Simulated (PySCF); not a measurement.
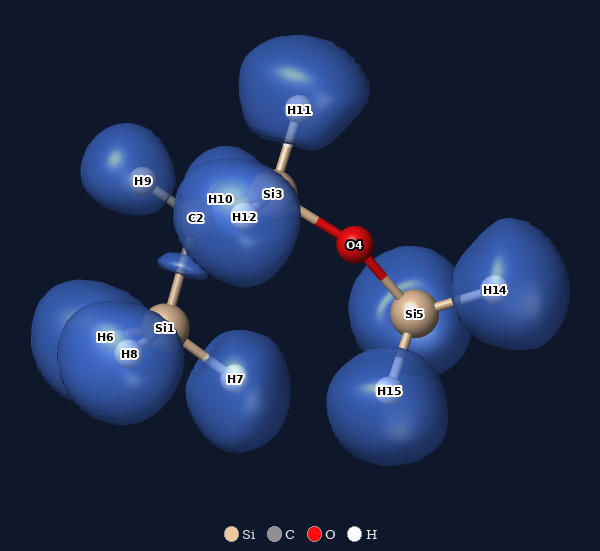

Figure. CH₁₀OSi₃. Isosurface of the electron localisation function at 0.9 (blue), seen at a tilt. Only the valence region is drawn (cores and ρ < 0.01 e/Å³ removed).

Geometry: GFN2-xTB.

Level of theory: CAM-B3LYP/pcSseg-1, SCF density, gas phase, non-relativistic in PySCF.

The calculation's input:

```
{"job": {"xc": "CAM-B3LYP", "basis": "pcSseg-1", "kind": "nmr", "pop": true}, "charge": 0, "multiplicity": 1}
Si     1.734256     1.126066     0.123841
C      1.417255    -0.731565    -0.102127
Si    -0.186689    -1.380457     0.673731
O     -1.470218    -0.615181     0.044884
Si    -2.330148     0.515007    -0.727482
H      3.012325     1.472606    -0.513129
H      0.670614     1.917633    -0.498942
H      1.825397     1.450611     1.550753
H      2.255267    -1.289673     0.315237
H      1.408467    -0.954799    -1.170038
H     -0.415086    -2.790589     0.351306
H     -0.229062    -1.126515     2.114325
H     -1.755130     0.696669    -2.060856
H     -3.683246    -0.032185    -0.783259
H     -2.258415     1.750362     0.052049
```

Launched as:

```sh
OMP_NUM_THREADS=1 python ens_run.py task.json out
```

What do the ELF domains correspond to?

The ELF exceeds this value in two regions between bonded C–Si atoms (shared pairs) and ten regions around hydrogen nuclei.

Values along some short contacts:
Si–O (1.62 Å): the ELF peaks at about 0.85 between the atoms (a polar covalent bond). C–Si (1.90 Å): the ELF peaks at about 0.95 between the atoms; localised, covalent bonding.

Run time: the CAM-B3LYP/pcSseg-1 NMR shielding run behind this (15 atoms in its input) took 28 s of wall time on one thread of Arm Neoverse V1, with a peak memory of 0.84 GiB. The host was shared with other jobs, which can slow a run.
